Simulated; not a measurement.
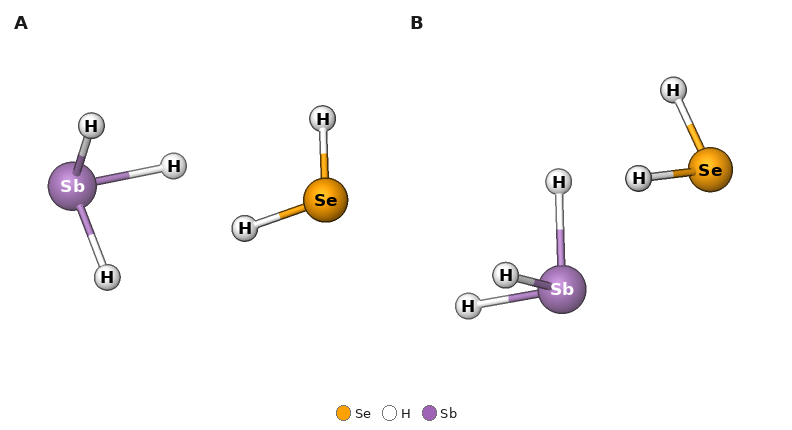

2 stationary structures of one formula. Geometries: PBE0-D4/def2-TZVP. Electronic energies: CCSD(T)/CBS (MP2 limit from def2-TZVPPD and def2-QZVPPD plus CCSD(T) − MP2), without zero-point energy.

**Rank them by energy, lowest first.**

B is lowest (a saddle point of order 1); A lies 0.7 kcal/mol above it (a minimum). A is `[SbH3].[SeH2]`, B is `[SbH3].[SeH2]`.

Give E(B) − E(A) in kcal/mol at these levels too: PBE0-D4/def2-TZVPPD; ωB97M-V/def2-TZVPPD; BLYP-D4/def2-TZVPPD; ωB97M-V/def2-SVP; PBE-D4/def2-SVP; RHF-CCSD(T) (frozen core)/def2-TZVPPD; RHF-MP2 (frozen core)/def2-QZVPPD; r2SCAN-D4/def2-TZVPPD.

```tsv
level	E(B) − E(A) (kcal/mol)
PBE0-D4/def2-TZVPPD	−0.7
ωB97M-V/def2-TZVPPD	−0.7
BLYP-D4/def2-TZVPPD	−0.7
ωB97M-V/def2-SVP	−1.4
PBE-D4/def2-SVP	−1.3
RHF-CCSD(T) (frozen core)/def2-TZVPPD	−0.3
RHF-MP2 (frozen core)/def2-QZVPPD	−0.7
r2SCAN-D4/def2-TZVPPD	−0.5
```

Timing: 16 of the runs behind this (inputs of 7 atoms) needed 0.5 to 93 s of wall time each (median 3.3 s), on 4 threads of Arm Neoverse V1. The hosts were shared, so the times are rough. The program was a development build.
